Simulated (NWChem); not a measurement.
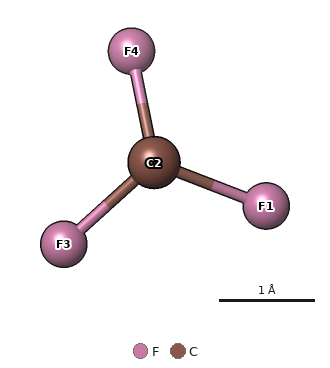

Fig. 1: The input geometry (ball-and-stick view, seen on its broad side; atoms are numbered from 1 in the order of the input). Bond lengths as drawn: C–F 1.31 Å.

**Excited-state calculation, with input and output: CF$_{3}$ (part 1 of 2)**

CF$_{3}$, multiplicity 2, SMILES F[C](F)F, computed with CIS/cc-pVDZ, UHF (NWChem 7.3.0).

The geometry comes from this level: PBE0-D4/def2-TZVP.

## The input
```
start cf3
title "CF3"
memory 2200 mb
geometry units angstroms noautosym nocenter noautoz
  load format xyz cf3.xyz
end
basis "ao basis" spherical bse
  * library cc-pVDZ
end
dft
  xc hfexch
  mult 2
  convergence energy 1e-08
  iterations 80
  noprint "final vectors analysis"
end
tddft
  cis
  nroots 8
end
task tddft
```

## File cf3.xyz
```
4
CF3
F     -1.227500     0.024900     0.265400
C     -0.039500    -0.059500    -0.286700
F      0.658900    -1.044900     0.227300
F      0.608100     1.079500    -0.205900
```

Run on 1 thread of Intel Xeon @ 2.90GHz (Ice Lake), 64 GiB of memory available, shared host.

Launched with:
```bash
nwchem cf3.nw > cf3.out
```

## Log
```
Northwest Computational Chemistry Package (NWChem) 7.3.0
             --------------------------------------------------------

           Job information
           ---------------

    nwchem branch   = 7.3.0
    use scalapack   = T
    input           = cf3.nw
    prefix          = cf3.
    data base       = ./cf3.db
    status          = startup
    nproc           =        1

           Memory information
           ------------------

    heap     =     72089598 doubles =      550.0 Mbytes
    stack    =     72089595 doubles =      550.0 Mbytes
    global   =    144179200 doubles =     1100.0 Mbytes (distinct from heap & stack)
    total    =    288358393 doubles =     2200.0 Mbytes
    verify   = yes
    hardfail = no

           Directory information
           ---------------------

  0 permanent = .
  0 scratch   = .

                                NWChem Input Module
                                -------------------

                                        CF3
                                        ---

 Scaling coordinates for geometry "geometry" by  1.889725989
 (inverse scale =  0.529177249)

                             Geometry "geometry" -> ""
                             -------------------------

 Output coordinates in angstroms (scale by  1.889725989 to convert to a.u.)

  No.       Tag          Charge          X              Y              Z
 ---- ---------------- ---------- -------------- -------------- --------------
    1 F                    9.0000    -1.22750000     0.02490000     0.26540000
    2 C                    6.0000    -0.03950000    -0.05950000    -0.28670000
    3 F                    9.0000     0.65890000    -1.04490000     0.22730000
    4 F                    9.0000     0.60810000     1.07950000    -0.20590000

      Atomic Mass
      -----------

      F                 18.998400
      C                 12.000000

 Effective nuclear repulsion energy (a.u.)     124.5960355577

            Nuclear Dipole moment (a.u.)
            ----------------------------
        X                 Y               Z
 ---------------- ---------------- ----------------
     0.2239325296     0.3373160890     1.6270540762

            XYZ format geometry
            -------------------
     4
 geometry
 F                    -1.22750000     0.02490000     0.26540000
 C                    -0.03950000    -0.05950000    -0.28670000
 F                     0.65890000    -1.04490000     0.22730000
 F                     0.60810000     1.07950000    -0.20590000

 ==============================================================================
                                internuclear distances
 ------------------------------------------------------------------------------
       center one      |      center two      | atomic units |  angstroms
 ------------------------------------------------------------------------------
    2 C                |   1 F                |     2.48072  |     1.31274
    3 F                |   2 C                |     2.48049  |     1.31262
    4 F                |   2 C                |     2.48068  |     1.31272
 ------------------------------------------------------------------------------
                         number of included internuclear distances:          3
 ==============================================================================

 ==============================================================================
                                 internuclear angles
 ------------------------------------------------------------------------------
        center 1       |       center 2       |       center 3       |  degrees
 ------------------------------------------------------------------------------
    1 F                |   2 C                |   3 F                |   111.41
    1 F                |   2 C                |   4 F                |   111.39
    3 F                |   2 C                |   4 F                |   111.39
 ------------------------------------------------------------------------------
                            number of included internuclear angles:          3
 ==============================================================================

 Summary of "ao basis" -> "" (spherical)
 ------------------------------------------------------------------------------
       Tag                 Description            Shells   Functions and Types
 ---------------- ------------------------------  ------  ---------------------
 *                          cc-pVDZ                   on all atoms

  xc_inp: hfexch multiplicative factor not found.

                                 NWChem DFT Module
                                 -----------------

                                        CF3

                      Basis "ao basis" -> "ao basis" (spherical)
                      -----
  [basis functions not shown]

 Summary of "ao basis" -> "ao basis" (spherical)
 ------------------------------------------------------------------------------
       Tag                 Description            Shells   Functions and Types
 ---------------- ------------------------------  ------  ---------------------
 F                          cc-pVDZ                  6       14   3s2p1d
 C                          cc-pVDZ                  6       14   3s2p1d

 Summary of "ao basis" -> "ao basis" (spherical)
 ------------------------------------------------------------------------------
       Tag                 Description            Shells   Functions and Types
 ---------------- ------------------------------  ------  ---------------------
 F                          cc-pVDZ                  6       14   3s2p1d
 C                          cc-pVDZ                  6       14   3s2p1d

  Caching 1-el integrals
  itol2e modified to match energy
  convergence criterion.
  tol_rho modified to match energy
  convergence criterion.

            General Information
            -------------------
          SCF calculation type: DFT
          Wavefunction type:  spin polarized.
          No. of atoms     :     4
          No. of electrons :    33
           Alpha electrons :    17
            Beta electrons :    16
          Charge           :     0
          Spin multiplicity:     2
          Use of symmetry is: off; symmetry adaption is: off
          Maximum number of iterations:  80
          AO basis - number of functions:    56
                     number of shells:    24
          Convergence on energy requested:  1.00D-08
          Convergence on density requested:  1.00D-05
          Convergence on gradient requested:  5.00D-04

              XC Information
              --------------
                     Hartree-Fock (Exact) Exchange  1.000

          Convergence Information
          -----------------------
          Convergence aids based upon iterative change in
          total energy or number of iterations.
          Levelshifting, if invoked, occurs when the
          HOMO/LUMO gap drops below (HL_TOL):  1.00D-02
          DIIS, if invoked, will attempt to extrapolate
          using up to (NFOCK): 10 stored Fock matrices.

                    Damping( 0%)  Levelshifting(0.5)       DIIS
                  --------------- ------------------- ---------------
          dE  on:    start            ASAP                start
          dE off:    2 iters         80 iters            80 iters

      Screening Tolerance Information
      -------------------------------
          Density screening/tol_rho:  1.00D-11
          AO Gaussian exp screening on grid/accAOfunc:  18
          CD Gaussian exp screening on grid/accCDfunc:  20
          XC Gaussian exp screening on grid/accXCfunc:  20
          Schwarz screening/accCoul:  1.00D-09

      Superposition of Atomic Density Guess
      -------------------------------------

 Sum of atomic energies:        -335.81774467

      Non-variational initial energy
      ------------------------------

 Total energy =    -336.731240
 1-e energy   =    -716.220338
 2-e energy   =     254.893063
 HOMO         =      -0.101120
 LUMO         =       0.326642

   Time after variat. SCF:      0.2
   Time prior to 1st pass:      0.2

           Memory utilization after 1st SCF pass:
           Heap Space remaining (MW):       72.09            72087046
          Stack Space remaining (MW):       72.09            72088964

   convergence    iter        energy       DeltaE   RMS-Dens  Diis-err    time
 ---------------- ----- ----------------- --------- --------- ---------  ------
 d= 0,ls=0.0,diis     1   -336.0312092902 -4.61D+02  9.33D-03  2.72D-01     0.5
                                                     5.32D-03  2.38D-01
 d= 0,ls=0.0,diis     2   -336.1211194844 -8.99D-02  1.86D-03  6.68D-02     0.9
                                                     1.92D-03  6.98D-02
 d= 0,ls=0.0,diis     3   -336.1451160138 -2.40D-02  1.29D-03  3.04D-03     1.2
                                                     4.90D-04  2.06D-03
 d= 0,ls=0.0,diis     4   -336.1471274725 -2.01D-03  8.32D-04  4.12D-04     1.5
                                                     2.49D-04  2.58D-04
 d= 0,ls=0.0,diis     5   -336.1475788384 -4.51D-04  3.13D-04  5.53D-05     1.8
                                                     1.30D-04  3.94D-05
  Resetting Diis
 d= 0,ls=0.0,diis     6   -336.1476574752 -7.86D-05  1.04D-04  7.20D-06     2.1
                                                     7.21D-05  7.38D-06
 d= 0,ls=0.0,diis     7   -336.1476698137 -1.23D-05  1.18D-05  3.95D-07     2.4
                                                     6.57D-06  3.86D-07
 d= 0,ls=0.0,diis     8   -336.1476701693 -3.56D-07  1.11D-05  1.25D-07     2.8
                                                     7.43D-06  1.24D-07
 d= 0,ls=0.0,diis     9   -336.1476703387 -1.69D-07  2.20D-06  7.91D-09     3.1
                                                     1.70D-06  6.52D-09
 d= 0,ls=0.0,diis    10   -336.1476703498 -1.11D-08  1.52D-06  1.45D-09     3.4
                                                     6.58D-07  8.05D-10
 d= 0,ls=0.0,diis    11   -336.1476703517 -1.87D-09  4.56D-07  1.36D-10     3.7
                                                     2.05D-07  1.38D-10

         Total DFT energy =     -336.147670351717
      One electron energy =     -715.714126550789
           Coulomb energy =      290.429899291119
    Exchange-Corr. energy =      -35.459478649713
 Nuclear repulsion energy =      124.596035557666

 Numeric. integr. density =        0.000000000000

     Total iterative time =      3.5s

   alpha - beta orbital overlaps
   -----------------------------

   alpha      1      2      3      4      5      6      7      8      9     10
    beta      1      2      3      4      5      6      7      8      9     10
 overlap   0.998  0.994  0.993  1.000  0.999  1.000  1.000  0.961  0.992  0.992

   alpha     11     12     13     14     15     16     17     18     19     20
    beta     11     12     13     14     15     16     17     18     19     20
 overlap   0.942  0.914  0.914  0.918  0.918  1.000  0.943  0.995  0.995  0.998

   alpha     21     22     23     24     25     26     27     28     29     30
    beta     21     22     23     24     27     25     26     29     28     30
 overlap   0.835  0.996  0.995  0.845  0.991  0.882  0.882  0.790  0.789  0.991

   alpha     31     32     33     34     35     36     37     38     39     40
    beta     31     32     33     34     35     36     37     38     39     40
 overlap   0.991  0.977  0.999  0.999  0.999  0.971  1.000  1.000  1.000  1.000

   alpha     41     42     43     44     45     46     47     48     49     50
    beta     41     42     43     44     45     48     46     47     49     50
 overlap   1.000  0.991  0.999  0.999  0.991  1.000  0.995  0.995  1.000  1.000

   alpha     51     52     53     54     55     56
    beta     51     52     53     54     55     56
 overlap   1.000  1.000  1.000  1.000  1.000  1.000

     --------------------------
     Expectation value of S2:
     --------------------------
      <S2> =      0.7541 (Exact =     0.7500)

 center of mass
 --------------
 x =   0.00757139 y =   0.01140501 z =   0.05500693

 moments of inertia (a.u.)
 ------------------
         167.792936017802           4.152676387942          19.979451208286
           4.152676387942         171.304442284621          30.057122862662
          19.979451208286          30.057122862662         310.149703970981

     Multipole analysis of the density
     ---------------------------------

     L   x y z        total         alpha         beta         nuclear
     -   - - -        -----         -----         ----         -------
     0   0 0 0     -0.000000    -17.000000    -16.000000     33.000000

     1   1 0 0     -0.033146     -0.047387     -0.209692      0.223933
     1   0 1 0     -0.050296     -0.071658     -0.315954      0.337316
     1   0 0 1     -0.241080     -0.345041     -1.523093      1.627054

     2   2 0 0    -15.649253    -45.463777    -44.483544     74.298068
     2   1 1 0      0.045334      0.981777      1.025311     -1.961754
     2   1 0 1      0.219301      4.723732      4.933953     -9.438384
     2   0 2 0    -15.610587    -44.633268    -43.616509     72.639190
     2   0 1 1      0.329871      7.106242      7.422700    -14.199071
     2   0 0 2    -14.087037    -11.806101     -9.328991      7.048055

                                NWChem TDDFT Module
                                -------------------

                                        CF3

            General Information
            -------------------
           No. of orbitals :     112
            Alpha orbitals :      56
             Beta orbitals :      56
        Alpha frozen cores :       0
         Beta frozen cores :       0
     Alpha frozen virtuals :       0
      Beta frozen virtuals :       0
         Spin multiplicity :       2
    Number of AO functions :      56
        Use of symmetry is : off
      Symmetry adaption is : off
         Schwarz screening :  0.10D-08

              XC Information
              --------------
              Hartree-Fock (Exact) Exchange   1.00
```

The NWChem run behind this (4 atoms in its input) took 17 s (wall time) on one thread of Intel Xeon Platinum 8375C (Ice Lake). The machine was shared, so the time is rough.
